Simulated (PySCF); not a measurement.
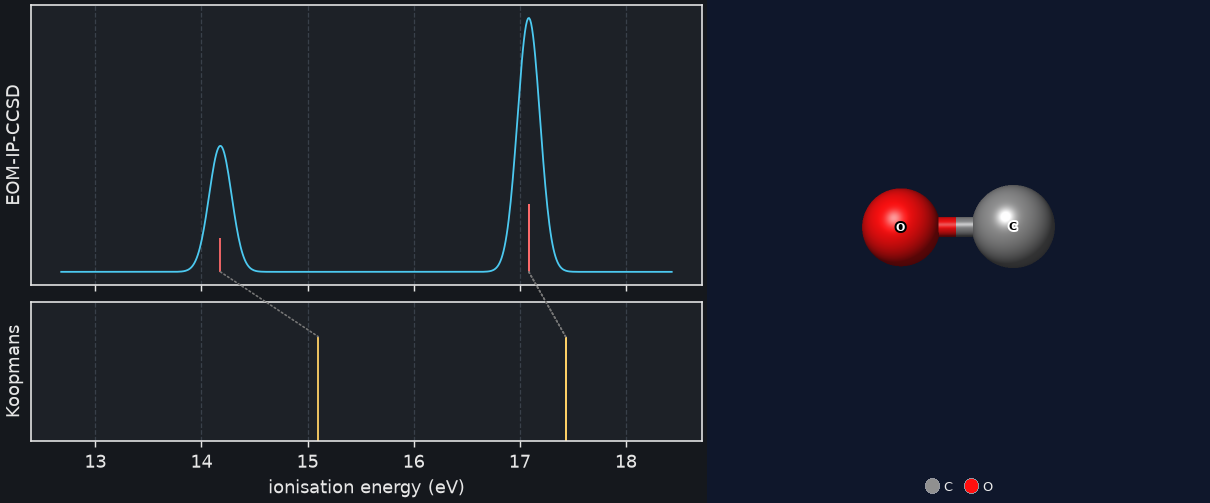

Valence photoelectron lines of CO: vertical EOM-IP-CCSD/aug-cc-pVTZ (frozen core, PySCF, at a PBE0-D3(BJ)/def2-SVP geometry (no frequency check); 3 lines, one for each of the 3 highest orbitals, so a line of a deeper orbital can be missing among them) above, Hartree-Fock orbital energies with the sign turned below, non-relativistic; dotted lines join each line to its leading orbital. Stick heights are one-hole weights (summed over degenerate lines), not cross-sections; Gaussian width 0.25 eV.

What is the first vertical ionisation energy, and how far is Koopmans' value off?

14.18 eV from the HOMO; Koopmans gives 15.10 eV, 0.92 eV too high.

List the lines.

```tsv
hole	EOM-IP-CCSD (eV)	Koopmans (eV)	one-hole weight
HOMO	14.18	15.10	0.94
HOMO-1	17.08	17.43	0.95
HOMO-2	17.08	17.43	0.95
```

The PySCF run behind this (2 atoms in its input) took 87 s (wall time) on one thread of Arm Neoverse V1, with a peak memory of 0.7 GiB. The host was shared with other jobs.
